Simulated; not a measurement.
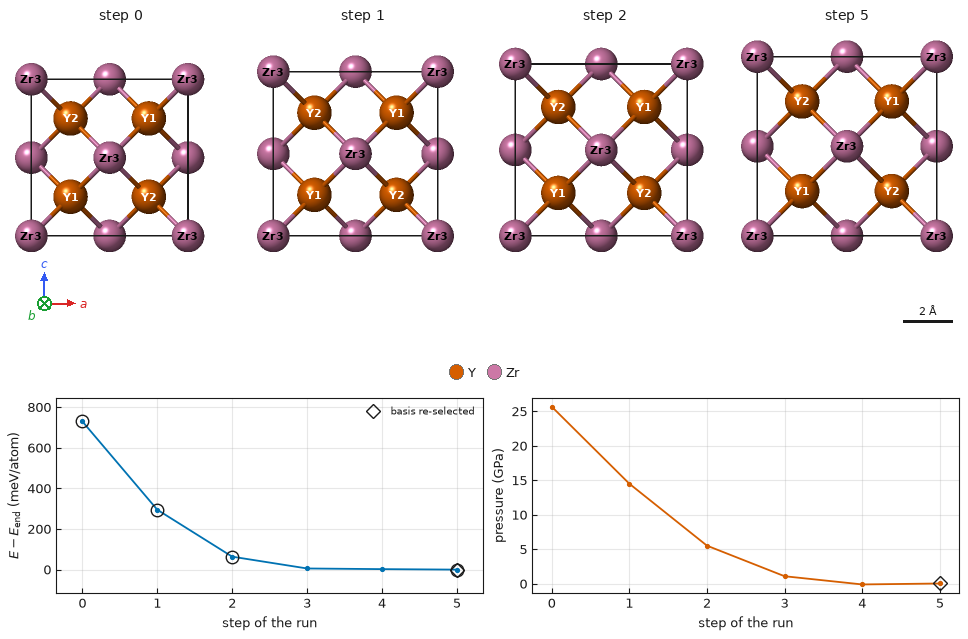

Frames of a relaxation of a crystal of Y2Zr (built on the fluorite_225 type) (coarse preliminary run), marked on the history of the run. A ball-and-stick model of the conventional cell (4 times the calculation's cell), seen along the b axis. Lengths and directions refer to the drawn axes.

Case: fluorite type (Fm-3m, No. 225).

All numbers below come from DFT PBE, scalar-relativistic, plane waves, PAW.

Input
```yaml
crystal:
  lattice:
    - [0.0, 3.2428645903, 3.2428645903]
    - [3.2428645903, 0.0, 3.2428645903]
    - [3.2428645903, 3.2428645903, 0.0]
  atoms:
    - { symbol: "Y", position: [0.25, 0.25, 0.25] }
    - { symbol: "Y", position: [0.75, 0.75, 0.75] }
    - { symbol: Zr, position: [0.0, 0.0, 0.0] }
basis:
  ecutwfc: 420
kpoints:
  mp_grid: { grid: [4, 4, 4] }
hamiltonian:
  xc: pbe
scf:
  occupations: { method: gaussian, width: 0.1 }
  lower_state_search: "off"
output:
  forces: true
  stress: true
  eigenvalues: true
relax:
  adjacent_minimum: "off"
  f_tol: 0.04
  max_steps: 70
  cell: { stress_tol: 0.4 }
```

Launched with:
```bash
dft run input.yaml --threads 1 --pin off --max-ram 2560MiB --backend cpu --events-out ev --progress --plain --runs-dir out
```

What happens along the run?

Answer. The atoms keep their places relative to the cell (all moves are under 0.005 Å). The drawn cell changes as follows: a = b = c 6.486 → 7.423 Å (+14.4 %); the volume changes by +49.9 %. Among the contacts that change: Y1–Y2 3.243 → 3.711 Å, Y1–Zr3 2.808 → 3.214 Å. The space group stays Fm-3m (No. 225). The energy falls by 730 meV per atom in 4 accepted moves (5 points after the start). All forces vanish by symmetry, so only the cell relaxes. The pressure goes from 25.69 to 0.05 GPa. The SCF was repeated once at an unchanged geometry on a basis and grid sized afresh for the cell, which shifted the energy by 2.4 meV per atom at most. The run took 7.4 s on 1 thread of Arm Neoverse V1, on a shared host, peak memory 0.35 GiB. Energy changes below include the shifts from bases selected anew. From step 0 to 1: volume +15.3 %, energy −435 meV per atom. From step 1 to 2: volume +14.6 %, energy −231 meV per atom. From step 2 to 5: volume +13.4 %, energy −63.8 meV per atom.
